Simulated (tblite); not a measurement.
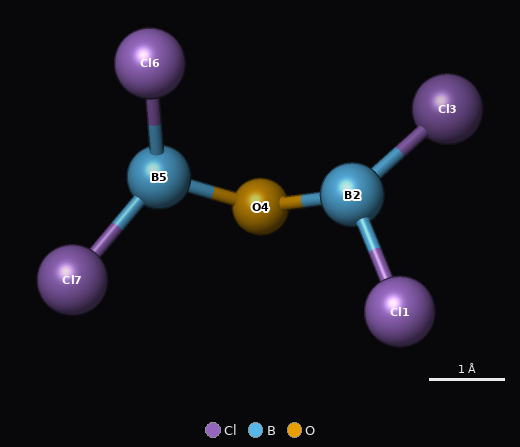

*The input geometry (ball-and-stick view, seen on its broad side; atoms are numbered from 1 in the order of the input).*

Bond lengths as drawn: B–Cl 1.85 to 1.87 Å and B–O 1.49 to 1.50 Å.

# Run report: B2Cl4O, geometry relaxation

The run: geometry relaxation of B2Cl4O. Method and program: GFN2-xTB geometry optimisation, gas phase (tblite 0.8.0).

## The program's output
```
step      E/eV     max force
  0    -676.60251    3.868
  1    -677.31535    2.945
  2    -678.34711    2.480
  3    -678.47663    1.114
  4    -678.52897    0.704
  5    -678.57618    0.635
  6    -678.61108    0.506
  7    -678.62641    0.344
  8    -678.63395    0.265
  9    -678.64043    0.323
 10    -678.65400    0.568
 11    -678.67723    0.731
 12    -678.71291    0.638
 13    -678.75155    0.495
 14    -678.77839    0.526
 15    -678.79116    0.483
 16    -678.80043    0.386
 17    -678.81322    0.254
 18    -678.81772    0.236
 19    -678.82385    0.168
 20    -678.82567    0.140
 21    -678.82677    0.090
 22    -678.82745    0.091
 23    -678.82806    0.085
 24    -678.82866    0.104
 25    -678.82972    0.146
 26    -678.83171    0.217
 27    -678.83532    0.315
 28    -678.84062    0.363
 29    -678.84679    0.354
 30    -678.85295    0.251
 31    -678.85823    0.241
 32    -678.86086    0.215
 33    -678.86201    0.151
 34    -678.86417    0.078
 35    -678.86463    0.079
 36    -678.86529    0.078
 37    -678.86603    0.078
 38    -678.86652    0.073
 39    -678.86694    0.084
 40    -678.86747    0.088
 41    -678.86824    0.091
 42    -678.86907    0.096
 43    -678.86973    0.067
 44    -678.87027    0.067
 45    -678.87079    0.088
 46    -678.87120    0.069
 47    -678.87136    0.035
 48    -678.87142    0.010
 49    -678.87143    0.009
 50    -678.87144    0.009
 51    -678.87145    0.009
 52    -678.87146    0.011
 53    -678.87150    0.016
 54    -678.87156    0.023
 55    -678.87166    0.028
 56    -678.87174    0.024
 57    -678.87179    0.019
 58    -678.87183    0.019
 59    -678.87189    0.015
 60    -678.87196    0.015
 61    -678.87201    0.011
 62    -678.87202    0.004
```

## Trajectory as extended XYZ (Å, eV, eV/Å), 32 frames, from step=0 to step=62
```
7
Properties=species:S:1:pos:R:3:forces:R:3 step=0 energy=-676.60251
Cl   -0.8833    2.3175    0.7928    1.4260  -1.7410  -0.0880
B     0.0217    0.6842    0.6489   -2.2450  -1.2040  -2.2240
Cl   -0.5270   -0.6527    1.8041    0.9670   1.5410  -1.1350
O     0.3327    0.2479   -0.7524    3.1850   1.3230   1.7520
B     1.6830    0.3411   -1.3800   -1.4850   2.0170   1.9440
Cl    3.1497    0.0476   -0.2537   -1.5220  -0.0190  -1.3660
Cl    1.9180    1.6869   -2.6557   -0.3260  -1.9160   1.1180
7
Properties=species:S:1:pos:R:3:forces:R:3 step=2 energy=-678.34711
Cl   -0.8018    2.2177    0.7845    0.4370  -0.3570  -0.2060
B    -0.1012    0.6185    0.5274   -0.9740  -0.0930  -0.0230
Cl   -0.4725   -0.5680    1.7367    0.2710   0.0640  -0.3530
O     0.4927    0.3243   -0.6495   -1.5810   0.1640   1.2350
B     1.6160    0.4581   -1.2705    2.2060   1.0830  -0.3310
Cl    3.0658    0.0448   -0.3305   -0.0120  -0.2570  -0.3150
Cl    1.8957    1.5770   -2.5940   -0.3480  -0.6050  -0.0060
7
Properties=species:S:1:pos:R:3:forces:R:3 step=4 energy=-678.52897
Cl   -0.7743    2.1930    0.7768   -0.0490   0.3850  -0.0460
B    -0.1627    0.6063    0.5129   -0.3590   0.0680   0.0450
Cl   -0.4547   -0.5558    1.7164   -0.0300  -0.5040   0.1780
O     0.4947    0.3430   -0.6131    0.0170   0.0770  -0.2910
B     1.6595    0.5150   -1.2472    0.1740   0.3780   0.5680
Cl    3.0535    0.0334   -0.3544    0.4850  -0.3310   0.0430
Cl    1.8787    1.5375   -2.5873   -0.2380  -0.0730  -0.4970
7
Properties=species:S:1:pos:R:3:forces:R:3 step=6 energy=-678.61108
Cl   -0.7631    2.2070    0.7693   -0.1970   0.2930   0.0440
B    -0.2210    0.6031    0.5077    0.3660  -0.0960  -0.3140
Cl   -0.4473   -0.5844    1.7158   -0.1250  -0.2500  -0.0250
O     0.4972    0.3607   -0.6109    0.1490   0.2520   0.1790
B     1.6953    0.5747   -1.1948   -0.4430   0.0120   0.2450
Cl    3.0821    0.0030   -0.3649    0.3550  -0.1340   0.0710
Cl    1.8513    1.5082   -2.6182   -0.1050  -0.0760  -0.1990
7
Properties=species:S:1:pos:R:3:forces:R:3 step=8 energy=-678.63395
Cl   -0.7685    2.2223    0.7688   -0.1370  -0.0100   0.0390
B    -0.2258    0.6000    0.4991    0.1270   0.0680   0.1350
Cl   -0.4510   -0.6035    1.7115   -0.1180  -0.0370  -0.2080
O     0.5039    0.3775   -0.6026    0.0920   0.1640   0.1870
B     1.6935    0.5943   -1.1716    0.0630  -0.0670  -0.1340
Cl    3.1053   -0.0115   -0.3664    0.0450   0.0370  -0.0530
Cl    1.8372    1.4933   -2.6347   -0.0710  -0.1550   0.0340
7
Properties=species:S:1:pos:R:3:forces:R:3 step=10 energy=-678.65400
Cl   -0.7901    2.2355    0.7736   -0.0550  -0.2100   0.0610
B    -0.2117    0.6064    0.5076   -0.2500   0.2510   0.4440
Cl   -0.4686   -0.6245    1.6874   -0.1020   0.0370  -0.1980
O     0.5213    0.4076   -0.5793    0.1270   0.0380   0.0210
B     1.6943    0.5979   -1.1676    0.4600  -0.0990  -0.1850
Cl    3.1300   -0.0184   -0.3718   -0.1470   0.1190  -0.1500
Cl    1.8195    1.4678   -2.6460   -0.0330  -0.1370   0.0060
7
Properties=species:S:1:pos:R:3:forces:R:3 step=12 energy=-678.71291
Cl   -0.8663    2.2600    0.7973    0.0380  -0.4150   0.1910
B    -0.1913    0.6470    0.5604   -0.4720   0.3420   0.2590
Cl   -0.5368   -0.6932    1.5864   -0.0870   0.1740  -0.0710
O     0.5994    0.5215   -0.4864    0.2350  -0.0610  -0.0070
B     1.7330    0.6089   -1.1564    0.5030  -0.1960   0.0330
Cl    3.2028   -0.0340   -0.4079   -0.3060   0.2090  -0.2410
Cl    1.7538    1.3622   -2.6894    0.0890  -0.0530  -0.1640
7
Properties=species:S:1:pos:R:3:forces:R:3 step=14 energy=-678.77839
Cl   -0.9684    2.2540    0.8463   -0.0640  -0.2310   0.3040
B    -0.1918    0.7158    0.6246    0.1330   0.0450  -0.5060
Cl   -0.6368   -0.7654    1.4191   -0.0060   0.3660  -0.0660
O     0.7478    0.6988   -0.3225    0.0590  -0.1330   0.1030
B     1.8040    0.6235   -1.1270   -0.1690  -0.0800   0.2890
Cl    3.2787   -0.0409   -0.4868   -0.0240   0.1140  -0.1420
Cl    1.6611    1.1867   -2.7498    0.0710  -0.0810   0.0190
7
Properties=species:S:1:pos:R:3:forces:R:3 step=16 energy=-678.80043
Cl   -0.9856    2.2322    0.8693   -0.1810   0.0860   0.2710
B    -0.1938    0.7300    0.6156    0.1670  -0.0650  -0.3420
Cl   -0.6536   -0.7540    1.3816   -0.0450   0.1440   0.0000
O     0.7853    0.7265   -0.2831   -0.0650  -0.0930  -0.0260
B     1.8120    0.6220   -1.1138   -0.1690   0.0200   0.0760
Cl    3.2805   -0.0325   -0.5122    0.2980  -0.0360  -0.0030
Cl    1.6499    1.1482   -2.7534   -0.0040  -0.0560   0.0240
7
Properties=species:S:1:pos:R:3:forces:R:3 step=18 energy=-678.81772
Cl   -1.0244    2.2239    0.9112   -0.0270   0.0230   0.1210
B    -0.1876    0.7471    0.6004   -0.2000  -0.0280   0.0800
Cl   -0.6823   -0.7475    1.3351   -0.0010   0.0950  -0.0470
O     0.8250    0.7604   -0.2427   -0.0150  -0.0260  -0.1640
B     1.8201    0.6230   -1.0970    0.1360  -0.0040  -0.1930
Cl    3.3148   -0.0303   -0.5395    0.1460   0.0160  -0.0010
Cl    1.6291    1.0958   -2.7635   -0.0390  -0.0760   0.2050
7
Properties=species:S:1:pos:R:3:forces:R:3 step=20 energy=-678.82567
Cl   -1.0392    2.2213    0.9394    0.0700  -0.0090   0.0120
B    -0.1950    0.7507    0.5892   -0.0530   0.0760   0.0470
Cl   -0.6913   -0.7330    1.3211   -0.0380  -0.0670  -0.0130
O     0.8314    0.7624   -0.2439   -0.0850   0.0130  -0.0600
B     1.8278    0.6201   -1.1002    0.1310  -0.0460   0.0170
Cl    3.3378   -0.0267   -0.5480    0.0090   0.0590  -0.0030
Cl    1.6231    1.0776   -2.7536   -0.0370  -0.0270   0.0010
7
Properties=species:S:1:pos:R:3:forces:R:3 step=22 energy=-678.82745
Cl   -1.0369    2.2231    0.9440    0.0640   0.0020   0.0130
B    -0.1987    0.7536    0.5890    0.0400   0.0060  -0.0170
Cl   -0.6935   -0.7347    1.3202   -0.0310  -0.0260  -0.0270
O     0.8250    0.7614   -0.2514   -0.0060  -0.0010  -0.0300
B     1.8343    0.6184   -1.0991   -0.0450  -0.0210   0.0760
Cl    3.3443   -0.0240   -0.5476   -0.0170   0.0670   0.0110
Cl    1.6201    1.0747   -2.7510   -0.0050  -0.0270  -0.0280
7
Properties=species:S:1:pos:R:3:forces:R:3 step=24 energy=-678.82866
Cl   -1.0331    2.2230    0.9506    0.0520   0.0340   0.0200
B    -0.1974    0.7577    0.5887    0.0040  -0.0770   0.0070
Cl   -0.6999   -0.7374    1.3127   -0.0090   0.0180  -0.0460
O     0.8233    0.7640   -0.2539    0.0270  -0.0100   0.0070
B     1.8371    0.6146   -1.0942   -0.0960   0.0300  -0.0280
Cl    3.3483   -0.0159   -0.5486    0.0120   0.0440   0.0450
Cl    1.6163    1.0664   -2.7513    0.0090  -0.0400  -0.0050
7
Properties=species:S:1:pos:R:3:forces:R:3 step=26 energy=-678.83171
Cl   -1.0214    2.2242    0.9743    0.0490   0.0650   0.0290
B    -0.1926    0.7632    0.5901   -0.0890  -0.1130   0.0450
Cl   -0.7225   -0.7429    1.2786    0.0230   0.0380  -0.0570
O     0.8279    0.7773   -0.2496    0.0110  -0.0450   0.0820
B     1.8370    0.6070   -1.0860   -0.0230   0.0960  -0.1940
Cl    3.3623    0.0123   -0.5500    0.0240   0.0130   0.0890
Cl    1.6039    1.0313   -2.7534    0.0040  -0.0540   0.0060
7
Properties=species:S:1:pos:R:3:forces:R:3 step=28 energy=-678.84062
Cl   -0.9708    2.2345    1.0497    0.0230   0.0570   0.0620
B    -0.1890    0.7675    0.5947   -0.1460  -0.0160   0.0210
Cl   -0.7890   -0.7581    1.1679    0.0520   0.0320  -0.0410
O     0.8414    0.8119   -0.2311    0.0160  -0.1710   0.1330
B     1.8331    0.5960   -1.0733    0.1610   0.1600  -0.2820
Cl    3.4037    0.1051   -0.5443   -0.0850   0.0040   0.1060
Cl    1.5653    0.9155   -2.7596   -0.0210  -0.0670   0.0020
7
Properties=species:S:1:pos:R:3:forces:R:3 step=30 energy=-678.85295
Cl   -0.8874    2.2474    1.1481   -0.0310  -0.0230   0.0630
B    -0.1996    0.7635    0.5899    0.0240   0.2020  -0.0330
Cl   -0.8608   -0.7651    1.0360   -0.0330  -0.0560   0.0200
O     0.8518    0.8274   -0.2119    0.0560  -0.2370   0.0120
B     1.8295    0.5966   -1.0716    0.2000   0.1450  -0.0420
Cl    3.4380    0.2292   -0.5245   -0.1770   0.0130   0.0440
Cl    1.5232    0.7735   -2.7620   -0.0390  -0.0450  -0.0650
7
Properties=species:S:1:pos:R:3:forces:R:3 step=32 energy=-678.86086
Cl   -0.8352    2.2499    1.2025   -0.0450  -0.0210   0.0170
B    -0.2093    0.7664    0.5769    0.1330   0.1380   0.0210
Cl   -0.8905   -0.7604    0.9806   -0.1530  -0.1240   0.0700
O     0.8522    0.8019   -0.2110    0.0930  -0.0440  -0.1140
B     1.8352    0.6101   -1.0791   -0.0090   0.0440   0.1870
Cl    3.4349    0.2965   -0.5045    0.0180   0.0050   0.0320
Cl    1.5073    0.7079   -2.7613   -0.0370   0.0030  -0.2120
7
Properties=species:S:1:pos:R:3:forces:R:3 step=34 energy=-678.86417
Cl   -0.8376    2.2483    1.2123   -0.0170  -0.0280   0.0040
B    -0.2041    0.7746    0.5787    0.0570  -0.0380   0.0270
Cl   -0.9027   -0.7642    0.9676   -0.0580   0.0470   0.0240
O     0.8596    0.8054   -0.2066    0.0090  -0.0180  -0.0480
B     1.8398    0.6118   -1.0749   -0.0210   0.0290   0.0220
Cl    3.4393    0.3040   -0.5061    0.0340   0.0070   0.0240
Cl    1.5003    0.6925   -2.7671   -0.0040   0.0010  -0.0530
7
Properties=species:S:1:pos:R:3:forces:R:3 step=36 energy=-678.86529
Cl   -0.8303    2.2480    1.2167    0.0110  -0.0330  -0.0050
B    -0.1990    0.7728    0.5803   -0.0390  -0.0450   0.0500
Cl   -0.9086   -0.7610    0.9692   -0.0530   0.0330   0.0360
O     0.8536    0.7953   -0.2165   -0.0010   0.0230   0.0150
B     1.8384    0.6114   -1.0770    0.0570   0.0140  -0.0430
Cl    3.4389    0.3134   -0.4986    0.0090   0.0100   0.0040
Cl    1.5017    0.6925   -2.7701    0.0170  -0.0020  -0.0560
7
Properties=species:S:1:pos:R:3:forces:R:3 step=38 energy=-678.86652
Cl   -0.8176    2.2442    1.2254    0.0280  -0.0040   0.0030
B    -0.1937    0.7676    0.5853   -0.0460  -0.0180  -0.0170
Cl   -0.9239   -0.7544    0.9679   -0.0480  -0.0230   0.0500
O     0.8493    0.7843   -0.2251   -0.0140   0.0350   0.0370
B     1.8394    0.6140   -1.0824    0.0300  -0.0040  -0.0410
Cl    3.4378    0.3311   -0.4884    0.0050   0.0150  -0.0310
Cl    1.5032    0.6856   -2.7787    0.0460   0.0000  -0.0010
7
Properties=species:S:1:pos:R:3:forces:R:3 step=40 energy=-678.86747
Cl   -0.8009    2.2411    1.2330    0.0120   0.0210   0.0190
B    -0.1947    0.7601    0.5865    0.0060   0.0370  -0.0630
Cl   -0.9393   -0.7506    0.9699   -0.0420  -0.0640   0.0450
O     0.8440    0.7781   -0.2315    0.0130  -0.0100   0.0050
B     1.8402    0.6164   -1.0870   -0.0400  -0.0070   0.0210
Cl    3.4376    0.3486   -0.4825   -0.0020   0.0170  -0.0440
Cl    1.5079    0.6787   -2.7844    0.0520   0.0050   0.0160
7
Properties=species:S:1:pos:R:3:forces:R:3 step=42 energy=-678.86907
Cl   -0.7668    2.2376    1.2451   -0.0140   0.0390   0.0220
B    -0.1995    0.7482    0.5818    0.0170   0.0570  -0.0250
Cl   -0.9657   -0.7478    0.9854   -0.0010  -0.0420   0.0030
O     0.8292    0.7603   -0.2483    0.0270  -0.0650  -0.0090
B     1.8383    0.6197   -1.0939   -0.0700  -0.0180   0.0630
Cl    3.4345    0.3797   -0.4741    0.0010   0.0160  -0.0310
Cl    1.5247    0.6747   -2.7920    0.0390   0.0130  -0.0230
7
Properties=species:S:1:pos:R:3:forces:R:3 step=44 energy=-678.87027
Cl   -0.7394    2.2384    1.2483   -0.0130   0.0320   0.0050
B    -0.2023    0.7401    0.5776   -0.0410   0.0040   0.0510
Cl   -0.9794   -0.7473    1.0103    0.0290   0.0140  -0.0270
O     0.8115    0.7338   -0.2680   -0.0060  -0.0480   0.0270
B     1.8324    0.6206   -1.0992    0.0000  -0.0290   0.0120
Cl    3.4262    0.4004   -0.4653    0.0130   0.0110  -0.0070
Cl    1.5458    0.6863   -2.7997    0.0180   0.0160  -0.0620
7
Properties=species:S:1:pos:R:3:forces:R:3 step=46 energy=-678.87120
Cl   -0.7187    2.2434    1.2414    0.0010   0.0100  -0.0060
B    -0.2038    0.7321    0.5799   -0.0480  -0.0290   0.0390
Cl   -0.9814   -0.7466    1.0406    0.0150   0.0240  -0.0140
O     0.7913    0.7017   -0.2874   -0.0150  -0.0010   0.0360
B     1.8242    0.6189   -1.1053    0.0380  -0.0210  -0.0260
Cl    3.4141    0.4117   -0.4544    0.0100   0.0060   0.0030
Cl    1.5690    0.7112   -2.8109   -0.0010   0.0110  -0.0320
7
Properties=species:S:1:pos:R:3:forces:R:3 step=48 energy=-678.87142
Cl   -0.7210    2.2451    1.2377    0.0010   0.0040  -0.0030
B    -0.2048    0.7311    0.5824   -0.0070  -0.0020  -0.0010
Cl   -0.9780   -0.7464    1.0432   -0.0070  -0.0030   0.0030
O     0.7907    0.7002   -0.2859    0.0070  -0.0010   0.0040
B     1.8235    0.6171   -1.1059    0.0070  -0.0060  -0.0020
Cl    3.4132    0.4089   -0.4547    0.0060   0.0030  -0.0010
Cl    1.5709    0.7165   -2.8128   -0.0060   0.0050   0.0000
7
Properties=species:S:1:pos:R:3:forces:R:3 step=50 energy=-678.87144
Cl   -0.7245    2.2450    1.2381    0.0010   0.0010  -0.0050
B    -0.2053    0.7321    0.5823    0.0040   0.0010  -0.0050
Cl   -0.9778   -0.7466    1.0407   -0.0050  -0.0010   0.0010
O     0.7935    0.7035   -0.2829    0.0040  -0.0070   0.0020
B     1.8246    0.6164   -1.1052   -0.0020   0.0000   0.0040
Cl    3.4153    0.4070   -0.4569    0.0040   0.0020  -0.0020
Cl    1.5688    0.7149   -2.8120   -0.0060   0.0040   0.0050
7
Properties=species:S:1:pos:R:3:forces:R:3 step=52 energy=-678.87146
Cl   -0.7271    2.2453    1.2372    0.0030  -0.0030  -0.0100
B    -0.2057    0.7329    0.5816    0.0060  -0.0050   0.0010
Cl   -0.9779   -0.7467    1.0401   -0.0010   0.0070  -0.0040
O     0.7957    0.7042   -0.2806   -0.0050  -0.0070   0.0060
B     1.8254    0.6156   -1.1044    0.0010   0.0040   0.0010
Cl    3.4170    0.4055   -0.4587    0.0020   0.0010  -0.0020
Cl    1.5672    0.7156   -2.8111   -0.0060   0.0020   0.0070
7
Properties=species:S:1:pos:R:3:forces:R:3 step=54 energy=-678.87156
Cl   -0.7294    2.2467    1.2299    0.0060  -0.0080  -0.0160
B    -0.2063    0.7320    0.5802    0.0050  -0.0140   0.0160
Cl   -0.9800   -0.7463    1.0437    0.0030   0.0170  -0.0110
O     0.7998    0.6989   -0.2762   -0.0200  -0.0040   0.0110
B     1.8270    0.6140   -1.1030    0.0090   0.0120  -0.0050
Cl    3.4205    0.4040   -0.4618   -0.0020   0.0000  -0.0060
Cl    1.5630    0.7231   -2.8087   -0.0010  -0.0020   0.0110
7
Properties=species:S:1:pos:R:3:forces:R:3 step=56 energy=-678.87174
Cl   -0.7248    2.2491    1.2144    0.0010  -0.0050  -0.0100
B    -0.2064    0.7262    0.5795    0.0020  -0.0100   0.0220
Cl   -0.9871   -0.7445    1.0527    0.0010   0.0130  -0.0110
O     0.8029    0.6831   -0.2721   -0.0160  -0.0050   0.0040
B     1.8289    0.6133   -1.1018    0.0040   0.0140  -0.0010
Cl    3.4239    0.4071   -0.4633   -0.0020  -0.0010  -0.0180
Cl    1.5572    0.7382   -2.8054    0.0100  -0.0070   0.0130
7
Properties=species:S:1:pos:R:3:forces:R:3 step=58 energy=-678.87183
Cl   -0.7187    2.2496    1.2091   -0.0060   0.0030   0.0010
B    -0.2059    0.7222    0.5807    0.0020   0.0040   0.0090
Cl   -0.9930   -0.7431    1.0546   -0.0050  -0.0020  -0.0040
O     0.8028    0.6749   -0.2713    0.0000  -0.0080  -0.0050
B     1.8292    0.6144   -1.1014   -0.0070   0.0060   0.0080
Cl    3.4248    0.4127   -0.4635    0.0020   0.0010  -0.0190
Cl    1.5555    0.7418   -2.8043    0.0120  -0.0040   0.0080
7
Properties=species:S:1:pos:R:3:forces:R:3 step=60 energy=-678.87196
Cl   -0.7143    2.2499    1.2069   -0.0070   0.0070   0.0080
B    -0.2056    0.7195    0.5826    0.0030   0.0120  -0.0080
Cl   -1.0050   -0.7408    1.0480   -0.0050  -0.0100   0.0040
O     0.8071    0.6679   -0.2645    0.0110  -0.0060  -0.0070
B     1.8310    0.6152   -1.0986   -0.0110  -0.0030   0.0100
Cl    3.4309    0.4225   -0.4700    0.0030   0.0020  -0.0080
Cl    1.5506    0.7382   -2.8005    0.0060   0.0000   0.0010
7
Properties=species:S:1:pos:R:3:forces:R:3 step=62 energy=-678.87202
Cl   -0.7178    2.2504    1.2062   -0.0010   0.0010   0.0010
B    -0.2060    0.7206    0.5826    0.0010   0.0020  -0.0030
Cl   -1.0108   -0.7398    1.0413   -0.0010  -0.0020   0.0010
O     0.8135    0.6671   -0.2565    0.0020   0.0000  -0.0010
B     1.8331    0.6143   -1.0954   -0.0010  -0.0010   0.0010
Cl    3.4373    0.4247   -0.4775    0.0010   0.0000   0.0000
Cl    1.5453    0.7350   -2.7966    0.0000   0.0010   0.0000
```

This output came from the following input.

## Input file
```
{"job": {"kind": "relax", "xc": "GFN2-xTB", "basis": "xTB"}, "charge": 0, "multiplicity": 1}
Cl    -0.883342     2.317469     0.792819
B      0.021728     0.684175     0.648913
Cl    -0.527048    -0.652737     1.804149
O      0.332670     0.247939    -0.752449
B      1.682961     0.341093    -1.379985
Cl     3.149709     0.047556    -0.253735
Cl     1.917971     1.686902    -2.655683
```

The first line tells a small driver script what to run in tblite; the rest is the geometry in Å.

Run as:
```bash
OMP_NUM_THREADS=1 python <driver script> task.json out
```

## Results in brief

| quantity | value |
| --- | --- |
| outcome | converged |
| total energy | −678.8720 eV |
| hardware | 1 CPU thread, shared host |
| wall time | 1.5 s |
| peak memory | 0.18 GiB |

Hardware: one thread of Arm Neoverse V1. The machine was shared with other jobs.
